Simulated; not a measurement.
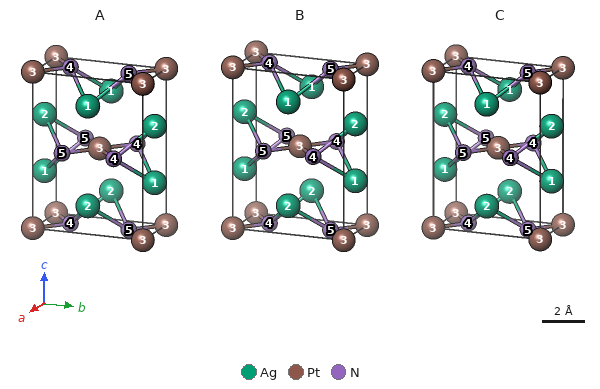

3 geometries from one relaxation of crystalline Ag$_{2}$PtN$_{2}$ (built on the K2PdO2-71 type type), in shuffled order. Style: ball-and-stick. Shown: the conventional cell (2 times the calculation's cell), slightly off an axis. Lengths and directions refer to the drawn axes.

Theory: DFT, PBEsol, plane waves, PAW. (plane-wave cutoff 420 eV; k-point mesh 8 × 8 × 8; occupations fermi dirac; smearing width 0.03 eV; no spin polarisation; cell and atoms relaxed; force threshold 0.01 eV/Å; at most 120 steps)

> Order the frames from highest to lowest energy.

C, B, A. They are steps 0, 1, 9, at +98.5 meV per atom, +17.4 meV per atom relative to the last. After 7 accepted moves (9 points after the start) the energy has fallen by 98.5 meV per atom. Largest force component: 2.9 eV/Å at the start, 0.0049 eV/Å at the end. Pressure: 20.06 GPa at the start and 0.03 GPa at the end. The SCF was repeated twice at an unchanged geometry on a basis and grid sized afresh for the cell, which shifted the energy by 1.9 meV per atom at most. The largest moves relative to the cell, 0.079 Å, are those of N4 and N5. N5 goes along −b. By element the largest moves are N 0.079 Å, Ag 0.045 Å. Pt stays in place. The drawn cell changes as follows: a 2.886 → 2.962 Å (+2.6 %), b 5.558 → 5.727 Å (+3.0 %), c 7.833 → 7.806 Å (−0.3 %); the volume changes by +5.4 %. Near-neighbour distances that change, for instance: Pt3–N4 1.895 → 2.000 Å, Ag1–Ag2 2.745 → 2.825 Å, Ag1–Ag1 2.886 → 2.962 Å, Ag1–N4 2.524 → 2.549 Å. Among the angles between lasting bonds that change: N4–Pt3–N5 80.8° → 84.5°, Pt3–N4–Pt3 99.2° → 95.5°, N4–Pt3–N4 99.2° → 95.5°. The space group stays Immm (No. 71). The run took 59 s on 2 threads of Arm Neoverse V1, on a shared host, peak memory 0.5 GiB.
